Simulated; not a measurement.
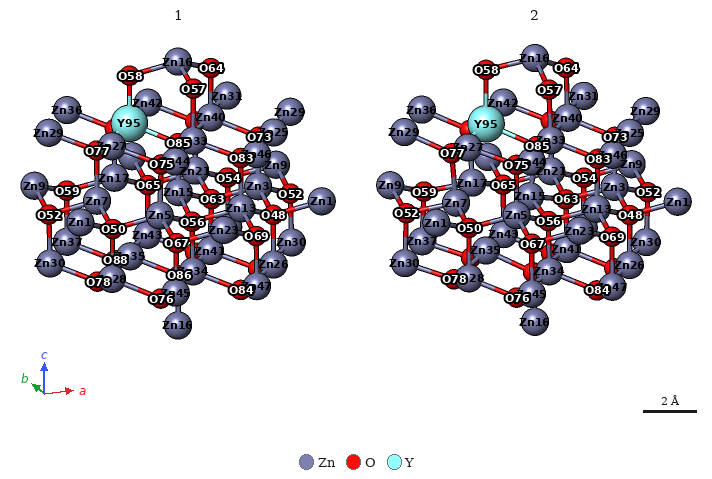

Two geometries of a defect cell of composition Zn47O47Y (cell charge +1), drawn at one scale. One is the start of a relaxation, the other its converged end. Style: ball-and-stick. Shown: the atoms within 5.8 Å of the atom that moves most (axes of the cell of the calculation (origin shifted)), slightly off an axis.

Method: DFT, PBEsol, PAW, plane waves. Set-up: plane-wave cutoff 420 eV; k-point mesh 1 × 1 × 1; mesh shifted by (0.25, 0.25, 0.25); no spin polarisation; atoms relaxed in a fixed cell; force threshold 0.03 eV/Å; at most 80 steps.

### Which one is relaxed?

Structure 2 is the relaxed one. The atoms of the start lie slightly off their symmetric places, so part of the fall in energy undoes that. A Zn atom moves most: 0.24 Å along [−2 1 −2]. By element the largest moves are Zn 0.24 Å, O 0.23 Å, Y 0.03 Å. The cell doesn't change. Some distances before and after: O–Y 1.891 → 2.131 Å, O–Y 1.952 → 2.122 Å, O–Y 2.005 → 2.121 Å, O–Zn 1.931 → 2.025 Å. Among the angles between lasting bonds that change: O–Zn–O 110.3° → 100.5°, O–Zn–O 109.1° → 100.0°, Zn–O–Zn 106.9° → 116.0°. After 4 geometry steps the energy has fallen by 2.566 eV per cell of the calculation. The largest force component goes from 5.4 to 0.021 eV/Å.

Limits of the set-up: the cell is charged, on a uniform background, and energies carry no finite-size correction.

Time and hardware: the PBEsol relaxation behind this (95 atoms in its input) took 5.8 s on one NVIDIA GB200 GPU, with 8 threads of Arm Neoverse V2. The command was `dft run in.yaml --threads 8 --pin off --max-ram 118750MiB --runs-dir r --events-out ev --progress --plain --backend cuda --devices 0, --max-vram 170GiB`. The host was shared with other jobs. The program was a development build.
